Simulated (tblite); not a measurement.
Saddle-point search of C5H9GeN3

C5H9GeN3, SMILES [GeH3][n]1ncc(C2CC2)n1, computed with GFN2-xTB saddle search (eigenvector following) and harmonic vibrations, gas phase (tblite 0.8.0).

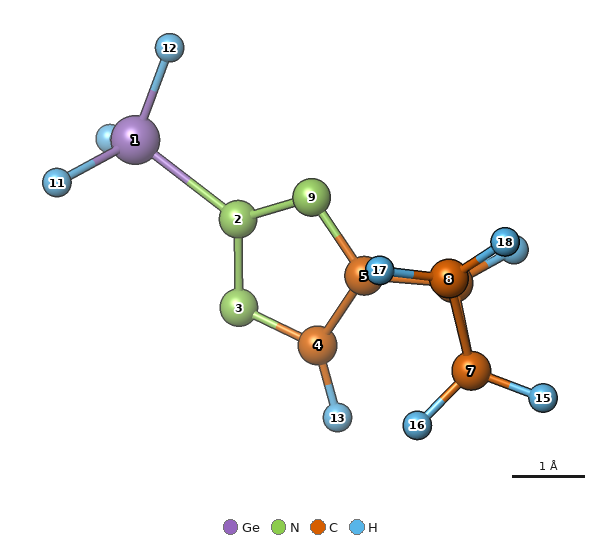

The structure as given in the input (ball-and-stick view, seen at a tilt; atoms are numbered from 1 in the order of the input). Sticks mark near contacts.

**Input**
```
{"job": {"xc": "GFN2-xTB", "basis": "xTB", "kind": "saddle"}, "charge": 0, "multiplicity": 1}
Ge     3.482239     0.314701     0.669304
N      1.839328    -0.339531     0.188215
N      1.639790    -1.044527    -0.906450
C      0.327602    -1.153255    -1.013912
C     -0.259447    -0.474513     0.067593
C     -1.686499    -0.288281     0.386430
C     -2.640874     0.042222    -0.721649
C     -2.274984     1.090343     0.283605
N      0.728931     0.025229     0.798668
H      4.423737    -0.838757     0.682959
H      3.865297     1.306645    -0.378977
H      3.239261     0.935173     1.995736
H     -0.134289    -1.689118    -1.816935
H     -2.044768    -0.921269     1.189835
H     -3.632344    -0.383065    -0.689388
H     -2.240413     0.139778    -1.719368
H     -1.620716     1.889744    -0.028586
H     -3.011852     1.388481     1.012920
```

The first line tells a small driver script what to run in tblite; the rest is the geometry in Å.

Command:
```bash
OMP_NUM_THREADS=1 python <driver script> task.json out
```

**Log**
```
step      E/eV     max force
  0    -706.28539   0.0417
  1    -706.28878   0.0917
  2    -706.28734   0.0202
  3    -706.28932   0.0459
  4    -706.28812   0.0216
  5    -706.28882   0.0129
  6    -706.28950   0.0132
  7    -706.28993   0.0247
  8    -706.29019   0.0298
  9    -706.29031   0.0295
 10    -706.29032   0.0245
 11    -706.29048   0.0193
 12    -706.29051   0.0472
 13    -706.29062   0.0073
 14    -706.29073   0.0210
 15    -706.29085   0.0247
 16    -706.29103   0.0130
 17    -706.29111   0.0239
 18    -706.29122   0.0124
 19    -706.29130   0.0185
 20    -706.29138   0.0133
 21    -706.29147   0.0185
 22    -706.29151   0.0042
 23    -706.29154   0.0214
 24    -706.29157   0.0047
 25    -706.29156   0.0270
 26    -706.29159   0.0024
lowest wavenumbers (cm-1): -43.3 25.5 75.0 84.9 164.0 181.5
```

**Trajectory as extended XYZ (Å, eV, eV/Å), 12 frames, from step=0 to step=26**
```
18
Properties=species:S:1:pos:R:3:forces:R:3 step=0 energy=-706.28539
Ge    3.4822    0.3147    0.6693    0.0030  -0.0010   0.0020
N     1.8393   -0.3395    0.1882    0.0210   0.0210  -0.0100
N     1.6398   -1.0445   -0.9065   -0.0040   0.0020  -0.0070
C     0.3276   -1.1533   -1.0139    0.0030  -0.0070   0.0060
C    -0.2594   -0.4745    0.0676   -0.0360  -0.0010   0.0000
C    -1.6865   -0.2883    0.3864    0.0240   0.0220  -0.0260
C    -2.6409    0.0422   -0.7216    0.0090   0.0000   0.0140
C    -2.2750    1.0903    0.2836   -0.0170  -0.0240   0.0010
N     0.7289    0.0252    0.7987   -0.0080   0.0160   0.0010
H     4.4237   -0.8388    0.6830   -0.0060  -0.0160  -0.0010
H     3.8653    1.3066   -0.3790    0.0190   0.0070   0.0070
H     3.2393    0.9352    1.9957    0.0050  -0.0040   0.0120
H    -0.1343   -1.6891   -1.8169    0.0000  -0.0170  -0.0090
H    -2.0448   -0.9213    1.1898    0.0040  -0.0020   0.0160
H    -3.6323   -0.3831   -0.6894   -0.0020   0.0030   0.0030
H    -2.2404    0.1398   -1.7194   -0.0060  -0.0060  -0.0120
H    -1.6207    1.8897   -0.0286   -0.0080   0.0080  -0.0040
H    -3.0119    1.3885    1.0129    0.0000   0.0000   0.0080
18
Properties=species:S:1:pos:R:3:forces:R:3 step=2 energy=-706.28734
Ge    3.4878    0.3153    0.6667    0.0030  -0.0030  -0.0010
N     1.8380   -0.3161    0.1783    0.0120   0.0150  -0.0050
N     1.6422   -1.0409   -0.9040   -0.0010  -0.0040  -0.0110
C     0.3307   -1.1606   -1.0085    0.0040  -0.0060  -0.0010
C    -0.2601   -0.4684    0.0623   -0.0180   0.0040   0.0010
C    -1.6878   -0.2900    0.3811    0.0110   0.0120  -0.0120
C    -2.6424    0.0479   -0.7246    0.0030   0.0000   0.0070
C    -2.2842    1.0858    0.2939   -0.0090  -0.0120   0.0000
N     0.7257    0.0500    0.7842   -0.0030   0.0180   0.0050
H     4.4046   -0.8579    0.6990   -0.0070  -0.0080  -0.0010
H     3.9007    1.2899   -0.3869    0.0130   0.0020   0.0090
H     3.2481    0.9521    1.9862    0.0020  -0.0040   0.0090
H    -0.1278   -1.7125   -1.8027   -0.0010  -0.0130  -0.0060
H    -2.0443   -0.9346    1.1766    0.0050   0.0010   0.0060
H    -3.6318   -0.3826   -0.6992   -0.0010  -0.0010   0.0030
H    -2.2410    0.1587   -1.7209   -0.0060  -0.0030  -0.0040
H    -1.6347    1.8934   -0.0075   -0.0080   0.0030  -0.0020
H    -3.0236    1.3705    1.0262    0.0000  -0.0010   0.0030
18
Properties=species:S:1:pos:R:3:forces:R:3 step=4 energy=-706.28812
Ge    3.4896    0.3163    0.6651   -0.0010  -0.0030   0.0020
N     1.8374   -0.3076    0.1755    0.0070   0.0140   0.0000
N     1.6432   -1.0452   -0.8983    0.0010  -0.0070  -0.0130
C     0.3320   -1.1686   -1.0016    0.0030  -0.0060  -0.0040
C    -0.2604   -0.4653    0.0611   -0.0120   0.0040  -0.0010
C    -1.6885   -0.2886    0.3786    0.0070   0.0060  -0.0070
C    -2.6425    0.0507   -0.7272    0.0000  -0.0020   0.0040
C    -2.2875    1.0860    0.2950   -0.0060  -0.0050   0.0000
N     0.7243    0.0629    0.7772    0.0020   0.0200   0.0080
H     4.4000   -0.8616    0.6829   -0.0010  -0.0120   0.0000
H     3.9041    1.2996   -0.3792    0.0130   0.0070   0.0030
H     3.2578    0.9420    1.9913    0.0000  -0.0040   0.0090
H    -0.1252   -1.7305   -1.7896   -0.0020  -0.0120  -0.0060
H    -2.0450   -0.9363    1.1717    0.0040   0.0000   0.0050
H    -3.6311   -0.3816   -0.7044   -0.0020  -0.0030   0.0040
H    -2.2401    0.1650   -1.7226   -0.0050  -0.0020  -0.0040
H    -1.6397    1.8960   -0.0030   -0.0060   0.0040  -0.0030
H    -3.0283    1.3666    1.0275   -0.0020  -0.0010   0.0040
18
Properties=species:S:1:pos:R:3:forces:R:3 step=7 energy=-706.28993
Ge    3.4954    0.3203    0.6594    0.0030   0.0000   0.0010
N     1.8369   -0.2816    0.1631   -0.0010  -0.0040  -0.0130
N     1.6468   -1.0678   -0.8777   -0.0020   0.0110   0.0130
C     0.3362   -1.2006   -0.9769   -0.0020   0.0050   0.0070
C    -0.2600   -0.4535    0.0542    0.0070   0.0010  -0.0030
C    -1.6894   -0.2821    0.3688    0.0010   0.0010  -0.0010
C    -2.6431    0.0628   -0.7358   -0.0010   0.0000   0.0010
C    -2.2987    1.0881    0.3002   -0.0010  -0.0010  -0.0010
N     0.7219    0.1100    0.7477   -0.0050  -0.0100  -0.0220
H     4.3896   -0.8697    0.6262   -0.0040   0.0010   0.0000
H     3.9150    1.3396   -0.3491    0.0040  -0.0020   0.0070
H     3.2816    0.9023    2.0094    0.0000  -0.0050  -0.0020
H    -0.1182   -1.7991   -1.7398    0.0040   0.0040   0.0100
H    -2.0452   -0.9429    1.1519    0.0030   0.0020   0.0000
H    -3.6284   -0.3777   -0.7207    0.0000  -0.0020   0.0030
H    -2.2391    0.1914   -1.7290   -0.0040  -0.0010   0.0010
H    -1.6573    1.9073    0.0138   -0.0030   0.0000  -0.0020
H    -3.0438    1.3533    1.0341    0.0010  -0.0010   0.0000
18
Properties=species:S:1:pos:R:3:forces:R:3 step=9 energy=-706.29031
Ge    3.4945    0.3262    0.6560    0.0040   0.0020   0.0000
N     1.8371   -0.2715    0.1510   -0.0030  -0.0070  -0.0130
N     1.6489   -1.0900   -0.8650   -0.0030   0.0130   0.0170
C     0.3386   -1.2280   -0.9607   -0.0030   0.0070   0.0090
C    -0.2595   -0.4508    0.0470    0.0090  -0.0010  -0.0020
C    -1.6891   -0.2793    0.3609    0.0000   0.0000   0.0000
C    -2.6434    0.0746   -0.7406    0.0000   0.0010   0.0010
C    -2.2994    1.0906    0.3047    0.0000  -0.0010  -0.0010
N     0.7212    0.1354    0.7233   -0.0060  -0.0160  -0.0240
H     4.3880   -0.8626    0.5902   -0.0030   0.0030   0.0000
H     3.9125    1.3738   -0.3245   -0.0010  -0.0040   0.0070
H     3.2829    0.8746    2.0206    0.0010  -0.0040  -0.0040
H    -0.1146   -1.8510   -1.7047    0.0050   0.0090   0.0100
H    -2.0457   -0.9483    1.1368    0.0010   0.0020  -0.0010
H    -3.6281   -0.3674   -0.7287    0.0000  -0.0010   0.0010
H    -2.2402    0.2123   -1.7330   -0.0020  -0.0010   0.0010
H    -1.6590    1.9130    0.0255   -0.0010  -0.0010  -0.0010
H    -3.0447    1.3484    1.0412    0.0000   0.0000  -0.0010
18
Properties=species:S:1:pos:R:3:forces:R:3 step=11 energy=-706.29048
Ge    3.4890    0.3389    0.6468    0.0110   0.0030   0.0010
N     1.8345   -0.2726    0.1485   -0.0010  -0.0050  -0.0070
N     1.6494   -1.1317   -0.8341   -0.0030   0.0100   0.0120
C     0.3395   -1.2735   -0.9278   -0.0030   0.0050   0.0070
C    -0.2617   -0.4566    0.0460    0.0050  -0.0020  -0.0020
C    -1.6923   -0.2773    0.3513    0.0000  -0.0010  -0.0010
C    -2.6368    0.0958   -0.7529    0.0000   0.0000   0.0010
C    -2.2932    1.0966    0.3071    0.0000   0.0000  -0.0010
N     0.7169    0.1568    0.7004   -0.0020  -0.0120  -0.0150
H     4.3992   -0.8302    0.5021   -0.0100   0.0140   0.0010
H     3.8653    1.4455   -0.2862   -0.0050  -0.0120   0.0120
H     3.2994    0.8191    2.0413    0.0040  -0.0050  -0.0130
H    -0.1117   -1.9257   -1.6473    0.0020   0.0050   0.0060
H    -2.0595   -0.9549    1.1148    0.0000   0.0010  -0.0010
H    -3.6242   -0.3405   -0.7524    0.0010   0.0000   0.0000
H    -2.2262    0.2419   -1.7409    0.0000   0.0000   0.0010
H    -1.6451    1.9177    0.0422   -0.0010  -0.0010   0.0000
H    -3.0422    1.3508    1.0411    0.0000   0.0000   0.0000
18
Properties=species:S:1:pos:R:3:forces:R:3 step=14 energy=-706.29073
Ge    3.4887    0.3393    0.6469    0.0130   0.0040   0.0030
N     1.8346   -0.2760    0.1523    0.0000   0.0000  -0.0010
N     1.6478   -1.1441   -0.8218   -0.0010   0.0010   0.0010
C     0.3376   -1.2833   -0.9149    0.0000   0.0000   0.0010
C    -0.2621   -0.4554    0.0501    0.0000   0.0000   0.0000
C    -1.6923   -0.2697    0.3532   -0.0010   0.0010   0.0000
C    -2.6364    0.0910   -0.7553    0.0010   0.0010   0.0010
C    -2.2910    1.1046    0.2919    0.0000  -0.0010  -0.0010
N     0.7179    0.1617    0.6989    0.0000  -0.0010  -0.0020
H     4.4098   -0.8086    0.4247   -0.0120   0.0170   0.0030
H     3.8268    1.4985   -0.2359   -0.0040  -0.0150   0.0130
H     3.3251    0.7498    2.0673    0.0040  -0.0060  -0.0180
H    -0.1149   -1.9414   -1.6279    0.0000   0.0000   0.0010
H    -2.0605   -0.9370    1.1253    0.0000   0.0010  -0.0010
H    -3.6245   -0.3436   -0.7491    0.0000   0.0000   0.0000
H    -2.2258    0.2241   -1.7452    0.0000   0.0000   0.0010
H    -1.6416    1.9212    0.0166    0.0000  -0.0010   0.0000
H    -3.0393    1.3691    1.0229    0.0010   0.0000  -0.0010
18
Properties=species:S:1:pos:R:3:forces:R:3 step=16 energy=-706.29103
Ge    3.4876    0.3410    0.6461    0.0080   0.0030   0.0020
N     1.8343   -0.2797    0.1561    0.0000   0.0000  -0.0010
N     1.6458   -1.1605   -0.8063   -0.0010   0.0010   0.0010
C     0.3354   -1.2976   -0.8982    0.0000   0.0000   0.0010
C    -0.2628   -0.4553    0.0551    0.0000   0.0000   0.0000
C    -1.6928   -0.2618    0.3546    0.0000   0.0010   0.0000
C    -2.6349    0.0878   -0.7590    0.0000   0.0000   0.0000
C    -2.2874    1.1133    0.2758    0.0000  -0.0010  -0.0010
N     0.7184    0.1680    0.6961    0.0000  -0.0010  -0.0010
H     4.4193   -0.7763    0.3360   -0.0080   0.0100   0.0020
H     3.7799    1.5562   -0.1748   -0.0020  -0.0100   0.0080
H     3.3575    0.6702    2.0910    0.0020  -0.0030  -0.0120
H    -0.1184   -1.9643   -1.6024    0.0000   0.0000   0.0010
H    -2.0634   -0.9184    1.1347    0.0000   0.0010  -0.0010
H    -3.6242   -0.3439   -0.7483    0.0000   0.0000   0.0000
H    -2.2231    0.2074   -1.7502    0.0000   0.0000   0.0010
H    -1.6355    1.9246   -0.0091    0.0000  -0.0010   0.0000
H    -3.0356    1.3891    1.0028    0.0000   0.0000  -0.0010
18
Properties=species:S:1:pos:R:3:forces:R:3 step=18 energy=-706.29122
Ge    3.4869    0.3423    0.6455    0.0070   0.0030   0.0020
N     1.8340   -0.2815    0.1582    0.0000   0.0000  -0.0010
N     1.6441   -1.1733   -0.7940    0.0000   0.0010   0.0010
C     0.3336   -1.3092   -0.8843    0.0000   0.0000   0.0010
C    -0.2634   -0.4548    0.0591    0.0010   0.0000   0.0000
C    -1.6930   -0.2550    0.3559    0.0000   0.0000   0.0000
C    -2.6340    0.0847   -0.7619    0.0000   0.0000   0.0000
C    -2.2847    1.1204    0.2621    0.0000  -0.0010   0.0000
N     0.7189    0.1743    0.6928    0.0000  -0.0010  -0.0020
H     4.4250   -0.7464    0.2638   -0.0060   0.0090   0.0020
H     3.7419    1.6009   -0.1201   -0.0020  -0.0100   0.0070
H     3.3864    0.6024    2.1073    0.0020  -0.0020  -0.0110
H    -0.1214   -1.9831   -1.5807    0.0000   0.0010   0.0010
H    -2.0655   -0.9025    1.1427    0.0000   0.0010  -0.0010
H    -3.6242   -0.3447   -0.7469    0.0000   0.0000   0.0000
H    -2.2215    0.1928   -1.7540    0.0000   0.0000   0.0010
H    -1.6308    1.9272   -0.0311    0.0000  -0.0010   0.0000
H    -3.0325    1.4056    0.9858    0.0000   0.0000  -0.0010
18
Properties=species:S:1:pos:R:3:forces:R:3 step=21 energy=-706.29147
Ge    3.4865    0.3436    0.6450    0.0110   0.0040   0.0030
N     1.8335   -0.2818    0.1601    0.0000  -0.0010  -0.0010
N     1.6412   -1.1933   -0.7729    0.0000   0.0020   0.0020
C     0.3303   -1.3282   -0.8595    0.0000   0.0010   0.0010
C    -0.2643   -0.4526    0.0658    0.0010   0.0000   0.0000
C    -1.6933   -0.2426    0.3582   -0.0010   0.0010   0.0000
C    -2.6329    0.0780   -0.7664    0.0010   0.0010   0.0010
C    -2.2807    1.1325    0.2372    0.0000  -0.0010  -0.0010
N     0.7199    0.1874    0.6856   -0.0010  -0.0020  -0.0020
H     4.4310   -0.6878    0.1402   -0.0100   0.0130   0.0060
H     3.6782    1.6708   -0.0163   -0.0020  -0.0160   0.0090
H     3.4417    0.4797    2.1276    0.0020  -0.0020  -0.0180
H    -0.1266   -2.0151   -1.5418    0.0000   0.0010   0.0010
H    -2.0681   -0.8735    1.1574    0.0000   0.0010  -0.0010
H    -3.6244   -0.3480   -0.7434    0.0000   0.0000   0.0000
H    -2.2197    0.1653   -1.7603    0.0000   0.0000   0.0010
H    -1.6242    1.9314   -0.0715    0.0000  -0.0010   0.0000
H    -3.0279    1.4342    0.9549    0.0010   0.0000  -0.0010
18
Properties=species:S:1:pos:R:3:forces:R:3 step=23 energy=-706.29154
Ge    3.4867    0.3437    0.6450    0.0130   0.0050   0.0030
N     1.8333   -0.2810    0.1607    0.0000   0.0000  -0.0010
N     1.6397   -1.2016   -0.7631    0.0000   0.0010   0.0010
C     0.3287   -1.3361   -0.8476    0.0000   0.0000   0.0010
C    -0.2647   -0.4510    0.0694    0.0000   0.0000   0.0000
C    -1.6934   -0.2362    0.3598   -0.0010   0.0010   0.0000
C    -2.6327    0.0736   -0.7682    0.0010   0.0010   0.0010
C    -2.2791    1.1384    0.2241    0.0000  -0.0020  -0.0010
N     0.7204    0.1941    0.6823    0.0000  -0.0010  -0.0010
H     4.4322   -0.6556    0.0811   -0.0130   0.0150   0.0080
H     3.6478    1.7009    0.0389   -0.0010  -0.0190   0.0090
H     3.4712    0.4171    2.1333    0.0010  -0.0010  -0.0210
H    -0.1293   -2.0288   -1.5232    0.0000   0.0000   0.0000
H    -2.0688   -0.8579    1.1657    0.0010   0.0010  -0.0020
H    -3.6248   -0.3509   -0.7406    0.0000   0.0000   0.0000
H    -2.2195    0.1497   -1.7630   -0.0010   0.0000   0.0020
H    -1.6217    1.9331   -0.0932   -0.0010  -0.0010   0.0000
H    -3.0259    1.4486    0.9385    0.0010  -0.0010  -0.0010
18
Properties=species:S:1:pos:R:3:forces:R:3 step=26 energy=-706.29159
Ge    3.4867    0.3439    0.6450    0.0010   0.0010   0.0000
N     1.8333   -0.2802    0.1597    0.0000   0.0000   0.0000
N     1.6397   -1.2023   -0.7626    0.0000   0.0000   0.0000
C     0.3287   -1.3372   -0.8466    0.0000   0.0000   0.0000
C    -0.2647   -0.4508    0.0692    0.0000   0.0000   0.0000
C    -1.6934   -0.2358    0.3596    0.0000   0.0000   0.0000
C    -2.6328    0.0737   -0.7683    0.0000   0.0000   0.0000
C    -2.2790    1.1386    0.2237    0.0000   0.0000   0.0000
N     0.7205    0.1954    0.6809    0.0000   0.0000   0.0000
H     4.4318   -0.6528    0.0789   -0.0010   0.0020   0.0010
H     3.6470    1.7015    0.0430    0.0000  -0.0020   0.0010
H     3.4724    0.4135    2.1323    0.0000   0.0000  -0.0020
H    -0.1293   -2.0309   -1.5211    0.0000   0.0000   0.0000
H    -2.0687   -0.8574    1.1656    0.0000   0.0000   0.0000
H    -3.6249   -0.3508   -0.7404    0.0000   0.0000   0.0000
H    -2.2197    0.1496   -1.7631    0.0000   0.0000   0.0000
H    -1.6216    1.9332   -0.0938    0.0000   0.0000   0.0000
H    -3.0257    1.4490    0.9381    0.0000   0.0000   0.0000
```

**Results in brief**

- outcome: converged
- total energy: −706.2916 eV
- point group: C1
- hardware: 1 CPU thread, shared host
- wall time: 6.3 s
- peak memory: 0.2 GiB

Hardware: one thread of Arm Neoverse V2. The machine was shared with other jobs.
